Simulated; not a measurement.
# interstitial C in Si: molecular dynamics, part 2 of 4

The plan is to see whether the interstitial stays in its void or moves on. The start is relaxed first. Runs: 150 steps of 1.5 fs under a Nosé-Hoover thermostat at 1500 K; 50 steps of 1 fs under a Nosé-Hoover thermostat at 2100 K. The host cell (diamond) has 16 atoms; the extra atom is the last.

DFT PBE, plane waves, PAW, scalar-relativistic, collinear spin.

### 4 Run 1

150 steps of 1.5 fs under a Nosé-Hoover thermostat at 1500 K, from the relaxed start.

Contents of input.yaml:

```yaml
accuracy: low
crystal:
  lattice:
    - [0.0, 5.43, 5.43]
    - [5.43, 0.0, 5.43]
    - [5.43, 5.43, 0.0]
  atoms:
    - { symbol: Si, position: [-0.01527728, 0.02066365, 0.02133012] }
    - { symbol: Si, position: [0.09692232, 0.15123078, 0.15285876] }
    - { symbol: Si, position: [-0.02264321, -0.00114242, 0.54606945] }
    - { symbol: Si, position: [0.10949143, 0.13269696, 0.64786362] }
    - { symbol: Si, position: [-0.02258607, 0.54592294, -0.00105324] }
    - { symbol: Si, position: [0.10943206, 0.64726129, 0.13322579] }
    - { symbol: Si, position: [-0.02700673, 0.49701615, 0.49757695] }
    - { symbol: Si, position: [0.1951393, 0.5578286, 0.55938949] }
    - { symbol: Si, position: [0.47097046, 0.02025248, 0.0209113] }
    - { symbol: Si, position: [0.6108983, 0.13725919, 0.13796668] }
    - { symbol: Si, position: [0.48268853, 0.01624298, 0.51139359] }
    - { symbol: Si, position: [0.60923117, 0.12717383, 0.64745526] }
    - { symbol: Si, position: [0.48272535, 0.51072535, 0.01680283] }
    - { symbol: Si, position: [0.60936415, 0.64686073, 0.12765078] }
    - { symbol: Si, position: [0.54456196, 0.48960004, 0.49011883] }
    - { symbol: Si, position: [0.60378047, 0.6432486, 0.64376762] }
    - { symbol: C, position: [1.04570379, 0.72072125, 0.72078748], spin: 0.06 }
magnetization:
  spin_polarized: true
basis:
  ecutwfc: 420.0
kpoints:
  mp_grid: { grid: [2, 2, 2] }
hamiltonian:
  xc: pbe
  pseudopotentials: { kind: paw, paw: { folder: soft_1 } }
scf:
  occupations: { method: fermi_dirac, width: 0.02 }
  lower_state_search: "off"
  max_iter: 76
md:
  timestep: 1.5
  n_steps: 150
  ensemble: nvt_nose_hoover
  temperature: 1500.0
  initial_velocities: zero
  seed: 60256
  nose_hoover: { tau: 100.0, chain_length: 1 }
```

Launch:

```console
$ dft run input.yaml --threads 1 --pin off --max-ram 3072MiB --backend cpu --events-out ev --progress --plain --runs-dir out
```

Log:

```text
Warning: md: disabling space-group detection — thermal motion breaks the input geometry's symmetry, so no spatial operation reduces the k-mesh or symmetrises the density; time reversal is kept, so that k and −k are solved as one point where they differ and the mesh holds both, and exact exchange and, on two spinor components, a DFT+U term hold to it where the run has them: on two components no moment then forms, and a state that bears one, which a typed moment (crystal.atoms[].spin; refused beside efield: under a hybrid functional) reaches, can lie lower, under hf by electronvolts; crystal.symmetry.detect: false (a key that needs symmetry detection or time reversal refuses this as the deck is read) with time_reversal: false beside it drops time reversal too
Warning: RAYON_NUM_THREADS=1 ignored (pool sized by the plan → 1); use --threads N
Engine: dft, aarch64-unknown-linux-gnu
Pseudopotentials: kind: paw
Pseudopotential: Si, paw, valence charge 4, recommended cutoff 420 eV (normal), <dir>
Pseudopotential: C, paw, valence charge 4, recommended cutoff 420 eV (normal), <dir>
Functional definition: PBE
  parameter kappa = 0.804
  parameter beta = 0.06672455060314922
  exchange = pbe_x(kappa = kappa, mu = beta*pi^2/3)
  correlation = pbe_c(beta = beta)
Crystal: 17 atoms, lattice volume = 320.206 Å³
Basis set: ecut = 420 eV, 6231 PW (Γ), exchange–correlation on 108×108×108 points (8 copies of the dense FFT grid, shifted against one another)
Bands: 52, of which v1, the nominal top of the filled ones, is band 34 counted from 1 (33 counted from 0)
Symmetry: 1 space group operations
k-points: 8
Non-local potential: Si, projectors of the file, l = 0: 2, l = 1: 2, l = 2: 1
Non-local potential: C, projectors of the file, l = 0: 2, l = 1: 2, l = 2: 1
PAW form: soft (Blöchl's): semilocal exchange-correlation on the pseudo side does not see the compensation charge
PAW one-centre angular grid: Si, 110 points (default); XC on 64 Gauss nodes
PAW one-centre angular grid: C, 110 points (default); XC on 64 Gauss nodes
Initial density: superposition of atomic densities (chi_scale 0.1, normalization cell, long waves kept (reshape's long-wave potential 0.12 eV rms))
Starting moments: Σ|m| = 0.06 μB on 1 of 17 sites
Initial wavefunctions: pseudopotential atomic-orbital guess
Functional: x = pbe(κ = 0.804, μ = 0.2195149727645171), c = pbe(β = 0.06672455060314922)
SCF iter   1: F=—  HF=-10422.189392 eV  |F-HF|=—  |Δ(HF+E_count)|=         —  Δρ=2.95e-2 (↑2.90e-2 ↓2.95e-2)  dr2=1.30e1  dr2_m=7.28e-4  M=0.000 μB ∫|m|=0.019 μB  β_m=0.30  ethr=3.10e-3  ⟨swp⟩=10.2  Hψ=5024  notcnv=0  defer=36
preconditioner: auto → Resta (q_TF=auto, 2.107 Å⁻¹)  ε∞=5.1  [insulator: Δε(μ)=0.196 eV  Ē_g=8.416 eV  σ=0.020 eV  W_gap=0.99  n_scr=58 (ndim 8)  ℏωp=17.1 eV  f_vac=0.000  D(μ)=0.18/eV (n_scr^D=0)  ε∞_Penn≈5.1]
spin=Collinear: Resta preconditioning applied to the charge; magnetization (m = ρ↑ − ρ↓) channel mixes plain (no charge-response kernel on spin).
SCF iter   2: F=—  HF=-10420.178221 eV  |F-HF|=—  |Δ(HF+E_count)|=    2.01e0  Δρ=1.90e-2 (↑1.89e-2 ↓1.90e-2)  dr2=4.74e0  dr2_m=1.75e-4  M=0.049 μB ∫|m|=0.052 μB  β_m=0.30  ethr=3.10e-3  ⟨swp⟩=2.8  Hψ=1680  notcnv=0  defer=146
preconditioner: auto → Kerker (q_TF=auto, 2.107 Å⁻¹)  [metal: Δε(μ)=0.016 eV  Ē_g=8.294 eV  σ=0.020 eV  W_gap=0.20  n_scr=58 (ndim 8)  ℏωp=17.1 eV  f_vac=0.000  D(μ)=7.57/eV (n_scr^D=58)]
spin=Collinear: Kerker preconditioning applied to the charge; magnetization (m = ρ↑ − ρ↓) channel mixes plain (no charge-response kernel on spin).
SCF iter   3: F=—  HF=-10419.281195 eV  |F-HF|=—  |Δ(HF+E_count)|=   8.97e-1  Δρ=9.56e-3 (↑9.56e-3 ↓9.51e-3)  dr2=1.39e0  dr2_m=1.04e-4  M=0.050 μB ∫|m|=0.053 μB  β_m=0.30  ethr=3.10e-3  ⟨swp⟩=2.8  Hψ=1380  notcnv=0  defer=146
SCF iter   4: F=—  HF=-10418.990209 eV  |F-HF|=—  |Δ(HF+E_count)|=   2.91e-1  Δρ=1.99e-3 (↑1.99e-3 ↓1.87e-3)  dr2=6.17e-2  dr2_m=1.38e-4  M=0.080 μB ∫|m|=0.082 μB  β_m=1.00  ethr=2.05e-3  ⟨swp⟩=3.2  Hψ=1515  notcnv=0  defer=164
SCF iter   5: F=—  HF=-10418.995624 eV  |F-HF|=—  |Δ(HF+E_count)|=   5.42e-3  Δρ=1.53e-3 (↑1.53e-3 ↓1.44e-3)  dr2=3.23e-2  dr2_m=2.26e-4  M=0.125 μB ∫|m|=0.129 μB  β_m=1.00  ethr=9.07e-5  ⟨swp⟩=2.2  Hψ=1041  notcnv=0  defer=164
SCF iter   6: F=—  HF=-10419.011233 eV  |F-HF|=—  |Δ(HF+E_count)|=   1.56e-2  Δρ=4.87e-4 (↑4.57e-4 ↓4.87e-4)  dr2=1.84e-3  dr2_m=3.31e-4  M=0.175 μB ∫|m|=0.182 μB  β_m=1.00  ethr=4.75e-5  ⟨swp⟩=3.0  Hψ=1362  notcnv=0  defer=164
SCF iter   7: F=—  HF=-10419.012060 eV  |F-HF|=—  |Δ(HF+E_count)|=   8.27e-4  Δρ=4.12e-4 (↑3.91e-4 ↓4.12e-4)  dr2=8.11e-4  dr2_m=2.92e-4  M=0.218 μB ∫|m|=0.229 μB  β_m=1.00  ethr=2.70e-6  ⟨swp⟩=2.0  Hψ=1214  notcnv=0  defer=164
SCF iter   8: F=—  HF=-10419.012914 eV  |F-HF|=—  |Δ(HF+E_count)|=   8.53e-4  Δρ=2.23e-4 (↑1.90e-4 ↓2.23e-4)  dr2=7.08e-5  dr2_m=1.15e-4  M=0.237 μB ∫|m|=0.254 μB  β_m=1.00  ethr=1.19e-6  ⟨swp⟩=2.0  Hψ=1220  notcnv=0  defer=164
SCF iter   9: F=—  HF=-10419.013105 eV  |F-HF|=—  |Δ(HF+E_count)|=   1.91e-4  Δρ=1.09e-4 (↑1.09e-4 ↓1.01e-4)  dr2=3.52e-5  dr2_m=2.80e-5  M=0.243 μB ∫|m|=0.265 μB  β_m=1.00  ethr=1.04e-7  ⟨swp⟩=2.6  Hψ=1387  notcnv=0  defer=164
SCF iter  10: F=—  HF=-10419.013175 eV  |F-HF|=—  |Δ(HF+E_count)|=   7.02e-5  Δρ=5.37e-5 (↑5.37e-5 ↓4.26e-5)  dr2=4.36e-6  dr2_m=5.96e-6  M=0.245 μB ∫|m|=0.269 μB  β_m=0.30  ethr=5.17e-8  ⟨swp⟩=2.0  Hψ=1214  notcnv=0  defer=164
Mixer restart at iter 10: flushing history
spin-set hold released at iteration 10 (site moments contracting): the magnetisation degrees of freedom join the quasi-Newton model from the next iteration; the mixer history was flushed
SCF iter  11: F=—  HF=-10419.013217 eV  |F-HF|=—  |Δ(HF+E_count)|=   4.18e-5  Δρ=4.41e-5 (↑4.41e-5 ↓3.81e-5)  dr2=2.60e-6  dr2_m=4.49e-6  M=0.245 μB ∫|m|=0.269 μB  β_m=0.65  ethr=6.42e-9  ⟨swp⟩=2.0  Hψ=1206  notcnv=0  defer=164
SCF iter  12: F=—  HF=-10419.013265 eV  |F-HF|=—  |Δ(HF+E_count)|=   4.80e-5  Δρ=1.51e-5 (↑1.51e-5 ↓1.30e-5)  dr2=3.07e-7  dr2_m=5.53e-7  M=0.246 μB ∫|m|=0.271 μB  β_m=0.82  ethr=3.82e-9  ⟨swp⟩=2.9  Hψ=1280  notcnv=0  defer=164
SCF iter  13: F=—  HF=-10419.013266 eV  |F-HF|=—  |Δ(HF+E_count)|=   1.04e-6  Δρ=6.64e-6 (↑2.65e-6 ↓6.64e-6)  dr2=2.00e-7  dr2_m=5.54e-8  M=0.246 μB ∫|m|=0.272 μB  β_m=0.86  ethr=1.47e-10  ⟨swp⟩=5.2  Hψ=2970  notcnv=0
iter 14 did not close the SCF: its close was put off for a magnetic moment that had not settled (scf_convergence_deferred on its scf_iter line)
SCF iter  14: F=-10419.013266 eV  HF=-10419.013266 eV  |F-HF|=2.82e-9  |Δ(HF+E_count)|=   9.62e-8  Δρ=9.84e-7 (↑9.84e-7 ↓6.29e-7)  dr2=1.28e-8  dr2_m=5.13e-10  M=0.246 μB ∫|m|=0.272 μB  β_m=0.92  ethr=1.47e-10  ⟨swp⟩=3.0  Hψ=2836  notcnv=0
iter 15 did not close the SCF: its close was put off for a magnetic moment that had not settled (scf_convergence_deferred on its scf_iter line)
SCF iter  15: F=-10419.013266 eV  HF=-10419.013266 eV  |F-HF|=6.64e-10  |Δ(HF+E_count)|=   1.36e-9  Δρ=3.17e-7 (↑3.17e-7 ↓2.94e-7)  dr2=2.82e-9  dr2_m=1.06e-10  M=0.246 μB ∫|m|=0.272 μB  β_m=0.96  ethr=1.88e-11  ⟨swp⟩=1.4  Hψ=2117  notcnv=0
SCF iter  16: F=-10419.013266 eV  HF=-10419.013266 eV  |F-HF|=3.46e-11  |Δ(HF+E_count)|=  4.95e-10  Δρ=9.35e-8 (↑9.35e-8 ↓7.88e-8)  dr2=1.53e-10  dr2_m=1.37e-11  M=0.246 μB ∫|m|=0.272 μB  ethr=4.15e-12  ⟨swp⟩=1.0  Hψ=1991  notcnv=0
SCF 1 converged in 16 iterations: F = -10419.013266 eV  dr2 = 1.53e-10
md step     0: t =     0.00 fs  T =     0.0 K  F+E_penalty+E_count = -10419.01326592 eV  E_kin = 0.000000 eV  conserved = -10419.01326592 eV  (16 SCF iters)
[... from here on, the SCF cycles and remarks between the steps are left out, and one step in 5 is shown ...]
md step     1: t =     1.50 fs  T =     0.0 K  F+E_penalty+E_count = -10419.01326853 eV  E_kin = 0.000003 eV  conserved = -10419.01326593 eV  (2 SCF iters)
md step     4: t =     6.00 fs  T =     0.0 K  F+E_penalty+E_count = -10419.01330480 eV  E_kin = 0.000039 eV  conserved = -10419.01326601 eV  (3 SCF iters)
md step     9: t =    13.50 fs  T =     0.1 K  F+E_penalty+E_count = -10419.01341374 eV  E_kin = 0.000149 eV  conserved = -10419.01326605 eV  (3 SCF iters)
md step    14: t =    21.00 fs  T =     0.1 K  F+E_penalty+E_count = -10419.01349682 eV  E_kin = 0.000237 eV  conserved = -10419.01326616 eV  (4 SCF iters)
md step    19: t =    28.50 fs  T =     0.1 K  F+E_penalty+E_count = -10419.01350751 eV  E_kin = 0.000258 eV  conserved = -10419.01326614 eV  (4 SCF iters)
md step    24: t =    36.00 fs  T =     0.1 K  F+E_penalty+E_count = -10419.01346882 eV  E_kin = 0.000231 eV  conserved = -10419.01326594 eV  (4 SCF iters)
md step    29: t =    43.50 fs  T =     0.1 K  F+E_penalty+E_count = -10419.01346097 eV  E_kin = 0.000237 eV  conserved = -10419.01326587 eV  (4 SCF iters)
md step    34: t =    51.00 fs  T =     0.2 K  F+E_penalty+E_count = -10419.01351816 eV  E_kin = 0.000313 eV  conserved = -10419.01326601 eV  (4 SCF iters)
md step    39: t =    58.50 fs  T =     0.2 K  F+E_penalty+E_count = -10419.01361332 eV  E_kin = 0.000439 eV  conserved = -10419.01326614 eV  (4 SCF iters)
md step    44: t =    66.00 fs  T =     0.3 K  F+E_penalty+E_count = -10419.01371510 eV  E_kin = 0.000588 eV  conserved = -10419.01326626 eV  (4 SCF iters)
md step    49: t =    73.50 fs  T =     0.3 K  F+E_penalty+E_count = -10419.01377916 eV  E_kin = 0.000721 eV  conserved = -10419.01326623 eV  (3 SCF iters)
md step    54: t =    81.00 fs  T =     0.4 K  F+E_penalty+E_count = -10419.01378359 eV  E_kin = 0.000815 eV  conserved = -10419.01326615 eV  (3 SCF iters)
md step    59: t =    88.50 fs  T =     0.4 K  F+E_penalty+E_count = -10419.01374465 eV  E_kin = 0.000885 eV  conserved = -10419.01326603 eV  (4 SCF iters)
md step    64: t =    96.00 fs  T =     0.5 K  F+E_penalty+E_count = -10419.01371398 eV  E_kin = 0.000983 eV  conserved = -10419.01326586 eV  (4 SCF iters)
md step    69: t =   103.50 fs  T =     0.6 K  F+E_penalty+E_count = -10419.01376061 eV  E_kin = 0.001190 eV  conserved = -10419.01326588 eV  (4 SCF iters)
md step    74: t =   111.00 fs  T =     0.7 K  F+E_penalty+E_count = -10419.01389051 eV  E_kin = 0.001538 eV  conserved = -10419.01326613 eV  (4 SCF iters)
md step    79: t =   118.50 fs  T =     1.0 K  F+E_penalty+E_count = -10419.01402748 eV  E_kin = 0.001977 eV  conserved = -10419.01326640 eV  (5 SCF iters)
md step    84: t =   126.00 fs  T =     1.2 K  F+E_penalty+E_count = -10419.01406923 eV  E_kin = 0.002423 eV  conserved = -10419.01326640 eV  (4 SCF iters)
md step    89: t =   133.50 fs  T =     1.4 K  F+E_penalty+E_count = -10419.01399674 eV  E_kin = 0.002865 eV  conserved = -10419.01326617 eV  (4 SCF iters)
md step   115: t =   172.50 fs  T =     4.6 K  F+E_penalty+E_count = -10419.01421186 eV  E_kin = 0.009590 eV  conserved = -10419.01326583 eV  (6 SCF iters)
[... 3 lines left out ...]
spin=Collinear: Kerker preconditioning applied to the charge; magnetization (m = ρ↑ − ρ↓) channel mixes plain (no charge-response kernel on spin).
[... 6 lines left out ...]
Step cancelled. What follows is not a result of the run: it is the report of the last solve that finished, which converged after 6 SCF iterations.
Magnetization: 0.2343 μB (34.1171 up, 33.8829 down)
Absolute magnetization: 0.2588 μB (∫|ρ↑−ρ↓|, with the PAW one-centre terms)
Spin contamination: 0.0012 ħ² per cell (⟨S²⟩ above its minimum at these occupations)
Per-site moments (μB) at R_I (Å): [(0.0004672220974164711, 0.9672373390267105), (0.0018946929605164577, 0.9675098217416847), (0.0022776897455004104, 0.7549338634786736), (0.0038486524890840026, 0.9505919033745169), (0.0023136078988913646, 0.7544396278308027), (0.003917209328804081, 0.9508056479039875), (0.006531877743564681, 0.9388585356588438), (0.000876055362465363, 0.7281029153218065), (0.0002277625524212956, 0.9675098217416847), (0.0005787780506330602, 0.965813955921472), (0.00023790677027220257, 0.9645871015616292), (0.005192047690109092, 0.9504617873322584), (0.00025147473311711374, 0.964659389554796), (0.005243679479209283, 0.9508638875420777), (0.009360759758140814, 0.9436680042395961), (0.00196877584917191, 0.9623329291843254), (0.05837632370024047, 0.7281029153218065)]
Free energy (F): -10419.014212 eV
Harris-Foulkes:  -10419.014212 eV  (|F-HF|=1.75e-10)
Internal energy: -10419.009612 eV  (E = F + TS)
E sigma→0 (E₀):  -10419.011912 eV
Entropy (-TS):   -0.004600 eV (-0.271 meV/atom)
Fermi energy:    6.856392 eV
--- Per-component energies (eV) ---
  E_band       = 87.589092
  E_kinetic    = 746.537870
  E_local      = -557.115293  (includes V_loc(G=0)·N_el)
  E_nonlocal   = 389.720396
  E_hartree    = 183.253978
  E_xc         = -952.274288
  E_vxc        = -824.482976  (∫ρ·V_xc dr)
  E_paw        = -8285.641510  (= ΣΔE_a)
  E_vpaw       = -33.579622  (= ΣTr[D̂ρ^β])
  E_aug_tail   = 0.000617  (compensation charges beyond the density's cutoff)
  E_ewald      = -1943.491381
  E_smearing   = -0.004600  (= −TS)
  E_closure    = 0.000000  (closes the sum)
  Σ components = -10419.014212   (vs F -10419.014212, Δ=0.00e0)
--- Forces (eV/Å), atoms counted from 1 ---
  atom   1  Si    -0.02313075     0.00715696     0.00999331
  atom   2  Si     0.01045709     0.00240308     0.01898297
  atom   3  Si     0.01435187    -0.01509445    -0.00523853
  atom   4  Si    -0.00166171    -0.00182536    -0.01148359
  atom   5  Si     0.03462180     0.00968797    -0.03248901
  atom   6  Si    -0.00625730    -0.00613260    -0.00993123
  atom   7  Si    -0.01098746     0.00194825     0.00936921
  atom   8  Si     0.01817738    -0.00051973    -0.00089939
  atom   9  Si    -0.03598724     0.00704261     0.00011412
  atom  10  Si    -0.00556217    -0.01887299    -0.00972646
  atom  11  Si     0.01722888    -0.00956726     0.00347840
  atom  12  Si    -0.00441020     0.02245930     0.00700191
  atom  13  Si     0.00771047     0.00926579    -0.00808290
  atom  14  Si    -0.00729334     0.01040260     0.01649360
  atom  15  Si     0.01167747    -0.02027449    -0.00633711
  atom  16  Si    -0.00136181     0.00468312     0.00491107
  atom  17  C     -0.01757367    -0.00276391     0.01384287
  max |Σ_I F_I| component: 1.13e-6 eV/Å
End of that report.
Error: SIGTERM received: cancelled by the caller after 5 completed SCF iterations
```

It took 22 min on 1 thread of Arm Neoverse V2, shared host.

### 5 The trajectory

The run was stopped at its time limit after 115 steps, short of the number asked for. What follows covers the steps that were done.

The trajectory, every 5 steps (energies from step 0); msd is the mean square displacement from the start, the centre of mass held:

```
time (fs)  T (K)  potential energy change (meV/atom)  conserved energy change (meV/atom)  msd C (Å²)  msd Si (Å²)
      0.0      0                                 0.0                                0.00       0.000        0.000
      7.5      0                                 0.0                                0.00       0.000        0.000
     15.0      0                                 0.0                                0.00       0.000        0.000
     22.5      0                                 0.0                                0.00       0.000        0.000
     30.0      0                                 0.0                                0.00       0.000        0.000
     37.5      0                                 0.0                                0.00       0.000        0.000
     45.0      0                                 0.0                                0.00       0.000        0.000
     52.5      0                                 0.0                                0.00       0.000        0.000
     60.0      0                                 0.0                                0.00       0.000        0.000
     67.5      0                                 0.0                                0.00       0.000        0.000
     75.0      0                                 0.0                                0.00       0.000        0.000
     82.5      0                                 0.0                                0.00       0.000        0.000
     90.0      0                                 0.0                                0.00       0.000        0.000
     97.5      0                                 0.0                                0.00       0.000        0.000
    105.0      1                                 0.0                                0.00       0.000        0.000
    112.5      1                                 0.0                                0.00       0.000        0.000
    120.0      1                                 0.0                                0.00       0.001        0.000
    127.5      1                                 0.0                                0.00       0.001        0.000
    135.0      1                                 0.0                                0.00       0.001        0.000
    142.5      2                                 0.0                                0.00       0.001        0.000
    150.0      2                                 0.0                                0.00       0.001        0.001
    157.5      3                                 0.0                                0.00       0.001        0.001
    165.0      4                                -0.1                                0.00       0.001        0.001
    172.5      5                                -0.1                                0.00       0.001        0.001
```

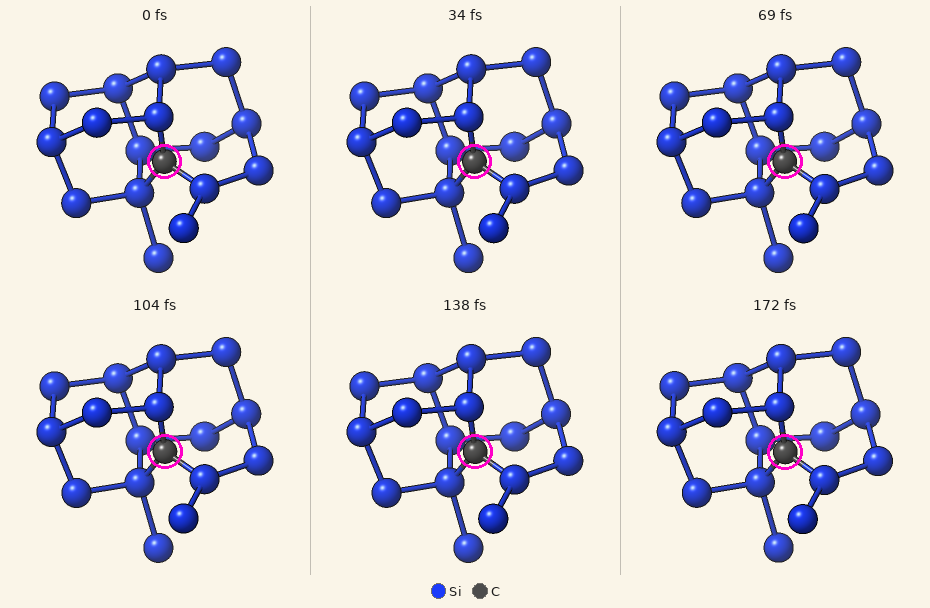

Six frames of the run, seen slightly off an axis. Each atom of the cell is drawn once, at one copy chosen for all pictures, so bonds across the cell's faces may be missing. Atoms are followed across the cell's faces. Sticks are the contacts of the first frame, kept unless stretched by 40 %.

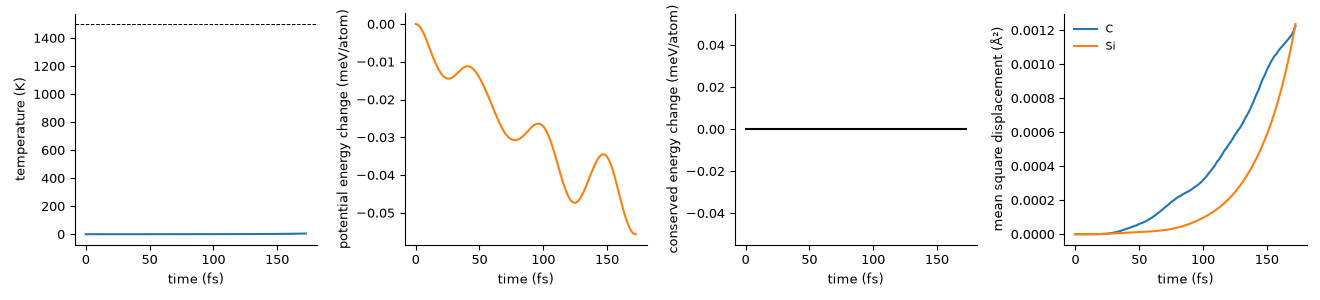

Traces against time; each panel has its own scale. The dashed line is the set temperature.

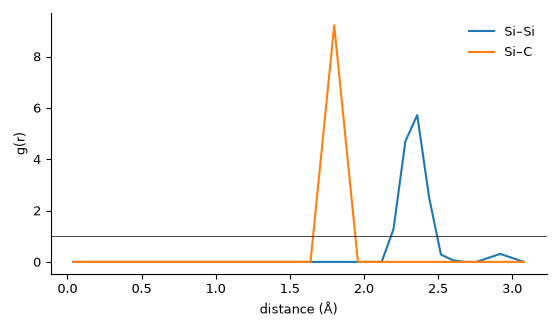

Pair distribution functions over the second half of the run, in bins of 0.08 Å, lightly smoothed, out to 3.1 Å.

First peaks of g(r) that rise above 1 (not always the tallest), and, where a minimum follows, the mean number of second-named atoms round a first-named one up to the next minimum:

```
 pair  peak (Å)  height  minimum (Å)  neighbours
Si–Si      2.36     5.7         2.68         3.8
 Si–C      1.80     9.2         1.96         0.2
```

[end of part 2 of 4]
